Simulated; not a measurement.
# HgO3: a trial structure relaxed, part 2 of 4

Where does HgO3 go from the start given, Ni3Sn (D0_19) type (P6_3/mmc, No. 194)?

DFT PBE, scalar-relativistic, plane waves, PAW. Earlier steps stand in the parts before.

## 3. A loose first relaxation

Input file input.yaml:

```yaml
crystal:
  lattice:
    - [5.1831435305, 0.0, 0.0]
    - [-2.5915717652, 4.4887339689, 0.0]
    - [0.0, 0.0, 4.1602724024]
  atoms:
    - { symbol: Hg, position: [0.3333333333, 0.6666666667, 0.25] }
    - { symbol: Hg, position: [0.6666666667, 0.3333333333, 0.75] }
    - { symbol: O, position: [0.833, 0.666, 0.25] }
    - { symbol: O, position: [0.167, 0.833, 0.75] }
    - { symbol: O, position: [0.334, 0.167, 0.25] }
    - { symbol: O, position: [0.167, 0.334, 0.75] }
    - { symbol: O, position: [0.833, 0.167, 0.25] }
    - { symbol: O, position: [0.666, 0.833, 0.75] }
basis:
  ecutwfc: 420
kpoints:
  mp_grid: { grid: [6, 6, 4] }
hamiltonian:
  xc: pbe
scf:
  occupations: { method: gaussian, width: 0.1 }
  lower_state_search: "off"
output:
  forces: true
  stress: true
  eigenvalues: true
relax:
  adjacent_minimum: "off"
  f_tol: 0.04
  max_steps: 70
  cell: { stress_tol: 0.4 }
```

Launch:

```sh
$ dft run input.yaml --threads 1 --pin off --max-ram 2560MiB --backend cpu --events-out ev --progress --plain --runs-dir out
```

What it wrote:

```text
Warning: RAYON_NUM_THREADS=1 ignored (pool sized by the plan → 1); use --threads N
Engine: dft, aarch64-unknown-linux-gnu
Pseudopotentials: kind: paw
Pseudopotential: Hg, paw, valence charge 20, recommended cutoff 420 eV (normal), Hg.paw
Pseudopotential: O, paw, valence charge 6, recommended cutoff 420 eV (normal), O.paw
Functional definition: PBE
  parameter kappa = 0.804
  parameter beta = 0.06672455060314922
  exchange = pbe_x(kappa = kappa, mu = beta*pi^2/3)
  correlation = pbe_c(beta = beta)
Crystal: 8 atoms, lattice volume = 96.792 Å³
Basis set: ecut = 420 eV, 1879 PW (Γ), exchange–correlation on 72×72×60 points (8 copies of the dense FFT grid, shifted against one another)
Bands: 46, of which v1, the nominal top of the filled ones, is band 38 counted from 1 (37 counted from 0)
Symmetry: 24 space group operations
Space group: P63/mmc (ITA 194), of the structure as read, at distance tolerance 4.6e-5 Å
k-points: 21 of 144
Non-local potential: Hg, projectors of the file, l = 0: 3, l = 1: 2, l = 2: 2, l = 3: 1
Non-local potential: O, projectors of the file, l = 0: 2, l = 1: 2, l = 2: 1
PAW form: soft (Blöchl's): semilocal exchange-correlation on the pseudo side does not see the compensation charge
PAW one-centre angular grid: Hg, 590 points (default); XC on 64 Gauss nodes
PAW one-centre angular grid: O, 110 points (default); XC on 64 Gauss nodes
Initial density: superposition of atomic densities (neutral atoms: chi_scale 0, normalization atom), corrected by the library's trained network
Initial wavefunctions: pseudopotential atomic-orbital guess
Functional: x = pbe(κ = 0.804, μ = 0.2195149727645171), c = pbe(β = 0.06672455060314922)
SCF iter   1: F=—  HF=-31005.466807 eV  |F-HF|=—  |Δ(HF+E_count)|=         —  Δρ=1.05e-2  dr2=3.64e-2  ethr=1.77e-3  ⟨swp⟩=5.2  Hψ=3112  notcnv=0
preconditioner: auto → Kerker (q_TF=auto, 2.621 Å⁻¹)  [metal: Δε(μ)=0.007 eV  Ē_g=9.276 eV  σ=0.100 eV  W_gap=0.04  n_scr=26 (ndim 8)  ℏωp=29.2 eV  f_vac=0.004  D(μ)=21.22/eV (n_scr^D=416)]
SCF iter   2: F=—  HF=-31005.461662 eV  |F-HF|=—  |Δ(HF+E_count)|=   5.15e-3  Δρ=2.57e-3  dr2=5.41e-3  ethr=4.79e-5  ⟨swp⟩=1.9  Hψ=1266  notcnv=0
SCF iter   3: F=—  HF=-31005.460640 eV  |F-HF|=—  |Δ(HF+E_count)|=   1.02e-3  Δρ=8.47e-4  dr2=6.67e-4  ethr=7.12e-6  ⟨swp⟩=2.0  Hψ=1447  notcnv=0
SCF iter   4: F=—  HF=-31005.460561 eV  |F-HF|=—  |Δ(HF+E_count)|=   7.93e-5  Δρ=2.40e-4  dr2=6.89e-5  ethr=8.77e-7  ⟨swp⟩=2.5  Hψ=1454  notcnv=0
SCF iter   5: F=—  HF=-31005.460723 eV  |F-HF|=—  |Δ(HF+E_count)|=   1.62e-4  Δρ=7.75e-5  dr2=1.35e-5  ethr=9.07e-8  ⟨swp⟩=2.1  Hψ=1466  notcnv=0
SCF iter   6: F=—  HF=-31005.460725 eV  |F-HF|=—  |Δ(HF+E_count)|=   1.42e-6  Δρ=2.84e-5  dr2=1.52e-6  ethr=1.77e-8  ⟨swp⟩=2.4  Hψ=1372  notcnv=0
SCF iter   7: F=-31005.460725 eV  HF=-31005.460725 eV  |F-HF|=4.97e-9  |Δ(HF+E_count)|=   9.00e-8  Δρ=1.03e-5  dr2=6.08e-8  ethr=1.32e-10  ⟨swp⟩=3.6  Hψ=3758  notcnv=0
SCF 1 converged in 7 iterations: F = -31005.460725 eV  dr2 = 6.08e-8
relax step   1: F+E_penalty+E_count = -31005.46072478 eV  Δ(F+E_penalty+E_count) = +0.000e0 eV  max|allowed force component| = 5.050e-1 eV/Å  Δτ_max = 0.0000 Å  P = -7.666 GPa  Ω = 96.792 Å³  (7 SCF iters, dr2 threshold 1.00e-7 eV, accepted)
[... from here on, the SCF cycles and remarks between the steps are left out ...]
relax step   2: F+E_penalty+E_count = -31005.83363283 eV  Δ(F+E_penalty+E_count) = -3.729e-1 eV  max|allowed force component| = 2.930e-1 eV/Å  Δτ_max = 0.0782 Å  P = +4.624 GPa  Ω = 87.642 Å³  energy of the carried Pulay correction = +4.718e-2 eV  (7 SCF iters, dr2 threshold 8.00e-7 eV, accepted)
relax step   3: F+E_penalty+E_count = -31006.22078744 eV  Δ(F+E_penalty+E_count) = -3.872e-1 eV  max|allowed force component| = 5.636e-2 eV/Å  Δτ_max = 0.1840 Å  P = +7.212 GPa  Ω = 91.751 Å³  energy of the carried Pulay correction = +2.543e-2 eV  (8 SCF iters, dr2 threshold 8.00e-7 eV, accepted)
relax step   4: F+E_penalty+E_count = -31006.47056314 eV  Δ(F+E_penalty+E_count) = -2.498e-1 eV  max|allowed force component| = 1.788e-1 eV/Å  Δτ_max = 0.0619 Å  P = +1.484 GPa  Ω = 98.679 Å³  energy of the carried Pulay correction = -9.183e-3 eV  (7 SCF iters, dr2 threshold 8.00e-7 eV, accepted)
relax step   5: F+E_penalty+E_count = -31006.43698360 eV  Δ(F+E_penalty+E_count) = +3.358e-2 eV  max|allowed force component| = 6.278e-1 eV/Å  Δτ_max = 0.1000 Å  P = +3.954 GPa  Ω = 103.004 Å³  energy of the carried Pulay correction = -2.957e-2 eV  (7 SCF iters, dr2 threshold 8.00e-7 eV, rejected (line search))
relax step   6: F+E_penalty+E_count = -31006.52357935 eV  Δ(F+E_penalty+E_count) = -5.302e-2 eV  max|allowed force component| = 1.243e-1 eV/Å  Δτ_max = 0.0243 Å  P = -0.049 GPa  Ω = 101.096 Å³  energy of the carried Pulay correction = -2.069e-2 eV  (9 SCF iters, accepted)
relax step   7: F+E_penalty+E_count = -31006.53540722 eV  Δ(F+E_penalty+E_count) = -1.183e-2 eV  max|allowed force component| = 3.167e-2 eV/Å  Δτ_max = 0.0222 Å  P = -0.100 GPa  Ω = 102.338 Å³  energy of the carried Pulay correction = -2.649e-2 eV  (6 SCF iters, dr2 threshold 8.00e-7 eV, accepted)
relax step   8: F+E_penalty+E_count = -31006.65729858 eV  Δ(F+E_penalty+E_count) = -1.219e-1 eV  max|allowed force component| = 2.981e-2 eV/Å  Δτ_max = 0.0000 Å  P = +1.344 GPa  Ω = 102.338 Å³  stress off target by 4.00e0 GPa  SCF on the basis re-selected at this cell (its energy is not comparable with the rows above)  (6 SCF iters)
relax step   9: F+E_penalty+E_count = -31006.71224524 eV  Δ(F+E_penalty+E_count) = -5.495e-2 eV  max|allowed force component| = 1.909e-2 eV/Å  Δτ_max = 0.0171 Å  P = +0.358 GPa  Ω = 101.968 Å³  energy of the carried Pulay correction = -3.596e-3 eV  (6 SCF iters, dr2 threshold 8.00e-7 eV, accepted)
relax step  10: F+E_penalty+E_count = -31006.74385776 eV  Δ(F+E_penalty+E_count) = -3.161e-2 eV  max|allowed force component| = 1.202e-1 eV/Å  Δτ_max = 0.0194 Å  P = +0.526 GPa  Ω = 100.777 Å³  energy of the carried Pulay correction = -6.166e-3 eV  (7 SCF iters, dr2 threshold 8.00e-7 eV, accepted)
relax step  11: F+E_penalty+E_count = -31006.76342084 eV  Δ(F+E_penalty+E_count) = -1.956e-2 eV  max|allowed force component| = 1.341e-1 eV/Å  Δτ_max = 0.0302 Å  P = -0.320 GPa  Ω = 99.767 Å³  energy of the carried Pulay correction = -6.395e-3 eV  (7 SCF iters, dr2 threshold 8.00e-7 eV, accepted)
relax step  12: F+E_penalty+E_count = -31006.82812808 eV  Δ(F+E_penalty+E_count) = -6.471e-2 eV  max|allowed force component| = 4.052e-1 eV/Å  Δτ_max = 0.0471 Å  P = +0.452 GPa  Ω = 96.651 Å³  energy of the carried Pulay correction = -2.438e-3 eV  (7 SCF iters, dr2 threshold 8.00e-7 eV, accepted)
relax step  13: F+E_penalty+E_count = -31006.94913029 eV  Δ(F+E_penalty+E_count) = -1.210e-1 eV  max|allowed force component| = 6.403e-1 eV/Å  Δτ_max = 0.0930 Å  P = +3.410 GPa  Ω = 91.938 Å³  energy of the carried Pulay correction = -2.057e-3 eV  (6 SCF iters, dr2 threshold 8.00e-7 eV, accepted)
relax step  14: F+E_penalty+E_count = -31007.10510773 eV  Δ(F+E_penalty+E_count) = -1.560e-1 eV  max|allowed force component| = 8.313e-2 eV/Å  Δτ_max = 0.0861 Å  P = -0.562 GPa  Ω = 92.146 Å³  energy of the carried Pulay correction = -2.103e-3 eV  (6 SCF iters, dr2 threshold 8.00e-7 eV, accepted)
relax step  15: F+E_penalty+E_count = -31007.09248730 eV  Δ(F+E_penalty+E_count) = +1.262e-2 eV  max|allowed force component| = 2.666e-2 eV/Å  Δτ_max = 0.0420 Å  P = +2.760 GPa  Ω = 89.948 Å³  energy of the carried Pulay correction = +4.225e-4 eV  (6 SCF iters, dr2 threshold 8.00e-7 eV, rejected (line search))
relax step  16: F+E_penalty+E_count = -31007.11294071 eV  Δ(F+E_penalty+E_count) = -7.833e-3 eV  max|allowed force component| = 1.182e-3 eV/Å  Δτ_max = 0.0210 Å  P = -0.023 GPa  Ω = 91.460 Å³  energy of the carried Pulay correction = -4.306e-4 eV  (7 SCF iters, accepted)
relax step  17: F+E_penalty+E_count = -31007.30637326 eV  Δ(F+E_penalty+E_count) = -1.934e-1 eV  max|allowed force component| = 1.873e-3 eV/Å  Δτ_max = 0.0000 Å  P = +2.701 GPa  Ω = 91.460 Å³  stress off target by 7.42e0 GPa  SCF on the basis re-selected at this cell (its energy is not comparable with the rows above)  (6 SCF iters)
relax step  18: F+E_penalty+E_count = -31007.36784307 eV  Δ(F+E_penalty+E_count) = -6.147e-2 eV  max|allowed force component| = 1.311e-2 eV/Å  Δτ_max = 0.0062 Å  P = +2.149 GPa  Ω = 92.688 Å³  energy of the carried Pulay correction = -9.892e-3 eV  (5 SCF iters, dr2 threshold 8.00e-7 eV, accepted)
relax step  19: F+E_penalty+E_count = -31007.41898904 eV  Δ(F+E_penalty+E_count) = -5.115e-2 eV  max|allowed force component| = 1.487e-2 eV/Å  Δτ_max = 0.0089 Å  P = +1.026 GPa  Ω = 94.771 Å³  energy of the carried Pulay correction = -2.556e-2 eV  (5 SCF iters, dr2 threshold 8.00e-7 eV, accepted)
relax step  20: F+E_penalty+E_count = -31007.42122541 eV  Δ(F+E_penalty+E_count) = -2.236e-3 eV  max|allowed force component| = 6.063e-4 eV/Å  Δτ_max = 0.0123 Å  P = -0.311 GPa  Ω = 97.290 Å³  energy of the carried Pulay correction = -4.401e-2 eV  (6 SCF iters, dr2 threshold 8.00e-7 eV, accepted)
relax step  21: F+E_penalty+E_count = -31007.42554674 eV  Δ(F+E_penalty+E_count) = -4.321e-3 eV  max|allowed force component| = 1.295e-3 eV/Å  Δτ_max = 0.0008 Å  P = +0.030 GPa  Ω = 96.790 Å³  energy of the carried Pulay correction = -4.059e-2 eV  (5 SCF iters, dr2 threshold 8.00e-7 eV, accepted)
relax step  22: F+E_penalty+E_count = -31007.51523263 eV  Δ(F+E_penalty+E_count) = -8.969e-2 eV  max|allowed force component| = 1.874e-3 eV/Å  Δτ_max = 0.0000 Å  P = +1.243 GPa  Ω = 96.790 Å³  stress off target by 2.79e0 GPa  SCF on the basis re-selected at this cell (its energy is not comparable with the rows above)  (6 SCF iters)
relax step  23: F+E_penalty+E_count = -31007.52936169 eV  Δ(F+E_penalty+E_count) = -1.413e-2 eV  max|allowed force component| = 4.796e-3 eV/Å  Δτ_max = 0.0063 Å  P = +0.701 GPa  Ω = 98.932 Å³  energy of the carried Pulay correction = -1.581e-2 eV  (6 SCF iters, dr2 threshold 8.00e-7 eV, accepted)
relax step  24: F+E_penalty+E_count = -31007.51999492 eV  Δ(F+E_penalty+E_count) = +9.367e-3 eV  max|allowed force component| = 3.236e-3 eV/Å  Δτ_max = 0.0017 Å  P = -0.378 GPa  Ω = 101.076 Å³  energy of the carried Pulay correction = -3.246e-2 eV  (5 SCF iters, dr2 threshold 8.00e-7 eV, accepted)
relax step  25: F+E_penalty+E_count = -31007.52101602 eV  Δ(F+E_penalty+E_count) = -1.021e-3 eV  max|allowed force component| = 3.958e-3 eV/Å  Δτ_max = 0.0001 Å  P = +0.243 GPa  Ω = 100.852 Å³  energy of the carried Pulay correction = -3.163e-2 eV  (5 SCF iters, dr2 threshold 7.98e-7 eV, accepted)
relax step  26: F+E_penalty+E_count = -31007.56572834 eV  Δ(F+E_penalty+E_count) = -4.471e-2 eV  max|allowed force component| = 4.753e-3 eV/Å  Δτ_max = 0.0000 Å  P = +0.540 GPa  Ω = 100.852 Å³  stress off target by 9.49e-1 GPa  SCF on the basis re-selected at this cell (its energy is not comparable with the rows above)  (5 SCF iters)
relax step  27: F+E_penalty+E_count = -31007.55898657 eV  Δ(F+E_penalty+E_count) = +6.742e-3 eV  max|allowed force component| = 1.298e-3 eV/Å  Δτ_max = 0.0037 Å  P = -0.040 GPa  Ω = 102.892 Å³  energy of the carried Pulay correction = -1.316e-2 eV  (6 SCF iters, dr2 threshold 8.00e-7 eV, accepted)
relax step  28: F+E_penalty+E_count = -31007.57381758 eV  Δ(F+E_penalty+E_count) = -1.483e-2 eV  max|allowed force component| = 1.520e-3 eV/Å  Δτ_max = 0.0000 Å  P = +0.045 GPa  Ω = 102.892 Å³  stress off target by 3.74e-1 GPa  SCF on the basis re-selected at this cell (its energy is not comparable with the rows above)  (4 SCF iters)
basis re-selected at this cell: Δ(F+E_penalty+E_count) = -1.483e-2 eV, ΔP = +0.085 GPa vs the last step (what re-selecting the basis moved, of the pressure what is left beyond the Pulay correction that the steps carried, after the strain that the cell walked since its last selection, with what the two solves' SCF thresholds leave and, on support functions, any second-order correction that the steps lacked; it is no measure of the basis error at this ecutwfc). The dense FFT grid was sized anew with the basis: this SCF ran on 30×30×45 points, the steps before it on 30×30×40, so part of this shift can come from that change (see relax.cell in the input reference). This SCF's stress stands 3.74e-1 GPa from its target on what of the cell is left free (relax.cell.stress_tol is 4.00e-1 GPa) and its largest allowed force component is 1.52e-3 eV/Å (relax.f_tol is 4.00e-2 eV/Å): within both
SCF converged after 4 iterations
Free energy (F): -31007.573818 eV
Harris-Foulkes:  -31007.573818 eV  (|F-HF|=6.20e-9)
Internal energy: -31007.551129 eV  (E = F + TS)
E sigma→0 (E₀):  -31007.562473 eV
Entropy (-TS):   -0.022689 eV (-2.836 meV/atom)
Fermi energy:    7.665341 eV
--- Per-component energies (eV) ---
  E_band       = -1019.105087
  E_kinetic    = 2216.318718
  E_local      = -7674.042045  (includes V_loc(G=0)·N_el)
  E_nonlocal   = 439.761068
  E_hartree    = 3074.188828
  E_xc         = -870.092277
  E_vxc        = -1071.569784  (∫ρ·V_xc dr)
  E_paw        = -20824.825451  (= ΣΔE_a)
  E_vpaw       = -1077.967736  (= ΣTr[D̂ρ^β])
  E_aug_tail   = 0.014723  (compensation charges beyond the density's cutoff)
  E_ewald      = -7368.874694
  E_smearing   = -0.022689  (= −TS)
  E_closure    = 0.000000  (closes the sum)
  Σ components = -31007.573818   (vs F -31007.573818, Δ=0.00e0)
--- Forces (eV/Å), atoms counted from 1 ---
  atom   1  Hg     0.00000000    -0.00000000     0.00000000
  atom   2  Hg    -0.00000000     0.00000000     0.00000000
  atom   3  O      0.00000000     0.00152012     0.00000000
  atom   4  O     -0.00131647     0.00076006     0.00000000
  atom   5  O     -0.00131647    -0.00076006     0.00000000
  atom   6  O     -0.00000000    -0.00152012     0.00000000
  atom   7  O      0.00131647    -0.00076006     0.00000000
  atom   8  O      0.00131647     0.00076006     0.00000000
  max |Σ_I F_I| component: 7.16e-18 eV/Å
--- Stress (GPa, compression-positive) ---
       -0.120014      -0.000000       0.000000
       -0.000000      -0.120014       0.000000
        0.000000       0.000000       0.373599
  P = ⅓ Tr σ = 0.0445 GPa (0.445 kbar)
--- Band table (eV; the first three rows and the last of 21) ---
  k-point 0: bands = ["-106.5223", "-106.5223", "-55.0666", "-55.0666", "-55.0663", "-55.0663", "-54.8101", "-54.8090", "-11.4278", "-11.1757", "-8.5235", "-8.5235", "-8.4470", "-8.4470", "1.7543", "1.7543", "1.7978", "1.9563", "1.9563", "2.1643", "2.3734", "2.3734", "2.4064", "2.4070", "2.4070", "2.5123", "2.7071", "2.7071", "2.8722", "2.8722", "3.4728", "5.6878", "6.8573", "6.8573", "7.2825", "7.3168", "7.3168", "7.3508", "8.3257", "9.0909", "9.0909", "9.1108", "9.1108", "9.5378", "15.2411", "17.9243"]
[... 3 lines left out ...]
--- Relaxed structure (23 steps of the walk, 21 accepted, 5 SCFs on fresh bases) ---
  F+E_penalty+E_count = -31007.57381758 eV   max|allowed force component| = 1.520e-3 eV/Å   (the final SCF, on the basis selected at the relaxed cell)
  cell:  # Å, volume = 102.8915 Å³
    - [4.423329464973113, -2.4635903724528276e-11, 0.0]
    - [-2.2116647324652217, 3.830715685987264, 0.0]
    - [0.0, 0.0, 6.072261420628751]
  atoms:
    - { symbol: Hg, position: [0.3333333333333334, 0.6666666666666669, 0.25] }
    - { symbol: Hg, position: [0.6666666666666667, 0.3333333333333334, 0.7500000000000001] }
    - { symbol: O, position: [0.8309763735059912, 0.6619527470119828, 0.25] }
    - { symbol: O, position: [0.16902362649400873, 0.8309763735059913, 0.7500000000000001] }
    - { symbol: O, position: [0.3380472529880175, 0.16902362649400882, 0.25] }
    - { symbol: O, position: [0.16902362649400884, 0.3380472529880177, 0.7500000000000001] }
    - { symbol: O, position: [0.8309763735059914, 0.16902362649400882, 0.25] }
    - { symbol: O, position: [0.6619527470119826, 0.8309763735059913, 0.7500000000000001] }
```

It took 3.1 min on 1 thread of Arm Neoverse V1, shared host; peak memory 0.4 GiB.

Step by step:

```
step  E - E(step 1) (eV/cell)  largest force component (eV/Å)  pressure (GPa)  volume (Å³)
   1                   0.0000                          0.5050           -7.67        96.79
   2                  -0.3729                          0.2930            4.62        87.64
   3                  -0.7601                          0.0564            7.21        91.75
   4                  -1.0098                          0.1788            1.48        98.68
   5                  -0.9763                          0.6278            3.95       103.00
   6                  -1.0629                          0.1243           -0.05       101.10
   7                  -1.0747                          0.0317           -0.10       102.34
   8                  -1.1966                          0.0298            1.34       102.34
   9                  -1.2515                          0.0191            0.36       101.97
  10                  -1.2831                          0.1202            0.53       100.78
  11                  -1.3027                          0.1341           -0.32        99.77
  12                  -1.3674                          0.4052            0.45        96.65
  13                  -1.4884                          0.6403            3.41        91.94
  14                  -1.6444                          0.0831           -0.56        92.15
  15                  -1.6318                          0.0267            2.76        89.95
  16                  -1.6522                          0.0012           -0.02        91.46
  17                  -1.8456                          0.0019            2.70        91.46
  18                  -1.9071                          0.0131            2.15        92.69
  19                  -1.9583                          0.0149            1.03        94.77
  20                  -1.9605                          0.0006           -0.31        97.29
  21                  -1.9648                          0.0013            0.03        96.79
  22                  -2.0545                          0.0019            1.24        96.79
  23                  -2.0686                          0.0048            0.70        98.93
  24                  -2.0593                          0.0032           -0.38       101.08
  25                  -2.0603                          0.0040            0.24       100.85
  26                  -2.1050                          0.0048            0.54       100.85
  27                  -2.0983                          0.0013           -0.04       102.89
  28                  -2.1131                          0.0015            0.04       102.89
```

Step 1 is the start. Steps 8, 17, 22, 26, 28 each repeat the geometry before them on a plane-wave basis chosen anew, so the energy can jump there without any move. Steps 5, 15 were tried and not accepted. The walk judges its steps with a correction for the finite basis (Pulay term) that this column leaves out, so accepted steps can climb here and lower ones be refused.

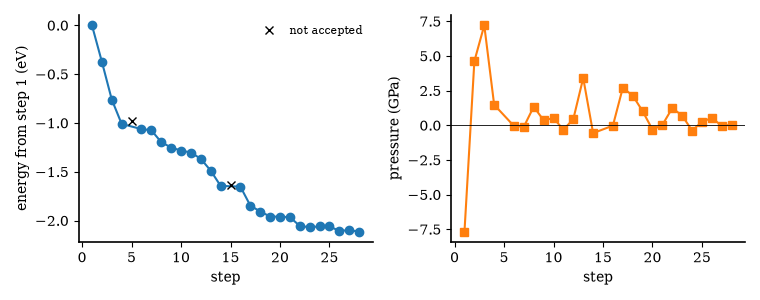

Energy and pressure along the relaxation.

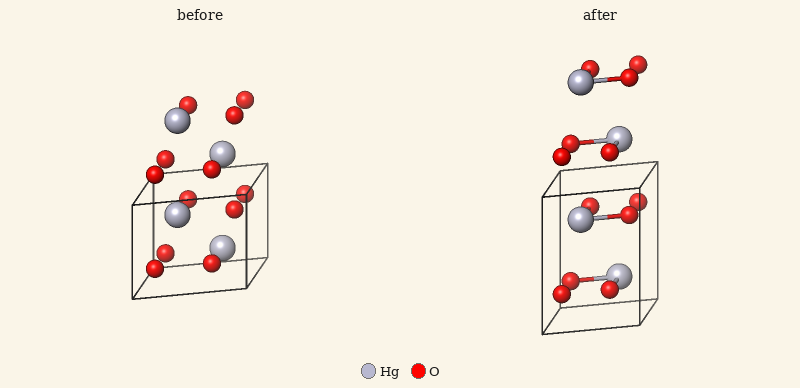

Before and after, at one scale.

|  | before | after | change |
| --- | --- | --- | --- |
| a (Å) | 5.183 | 4.423 | -14.7 % |
| b (Å) | 5.183 | 4.423 | -14.7 % |
| c (Å) | 4.160 | 6.072 | +46.0 % |
| volume (Å³/atom) | 12.10 | 12.86 | +6.3 % |
| shortest distance (Å) | 2.561 | 2.180 | -14.8 % |
| space group (0.01 Å) | P6_3/mmc | P6_3/mmc | same |

Forces and stress were held to the start's 24 operations: a distortion of lower symmetry was not tested.

[end of part 2 of 4]
